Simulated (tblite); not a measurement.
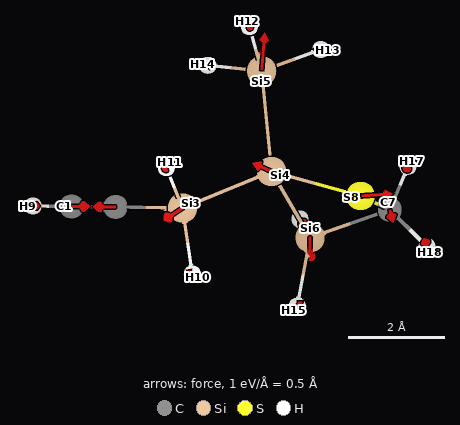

Starting geometry of C3H10SSi4 with the computed forces as red arrows. Style: ball-and-stick. Shown face on.

The calculation used GFN2-xTB geometry optimisation, gas phase in tblite. 

Question: Is this structure relaxed? If not, where do the atoms go?

Answer: It isn't relaxed: the largest force vector, on a Si atom, is 2.44 eV/Å. The final displacements have little in common with the starting forces (cosine between the two patterns 0.19). An H atom moves most after the best rigid fit: 1.08 Å. By element the largest moves are H 1.08 Å, S 0.46 Å, C 0.44 Å, Si 0.39 Å. Among the contacts that change: Si–Si 2.216 → 2.356 Å, Si–Si 2.237 → 2.351 Å, S–Si 2.133 → 2.223 Å, H–Si 1.503 → 1.467 Å. Bond angles that change, for instance: Si–Si–S 117.6° → 107.8°, Si–C–S 95.9° → 105.0°, Si–Si–S 116.5° → 109.4°. Among other motions, torsion angles change about C–S by about 30°, C–Si by about 30°, S–Si by about 30°. The energy falls by 0.784 eV in 107 geometry steps. The run took 5.4 s on 1 thread of Intel(R) Xeon(R) Processor @ 2.50GHz (shared host).
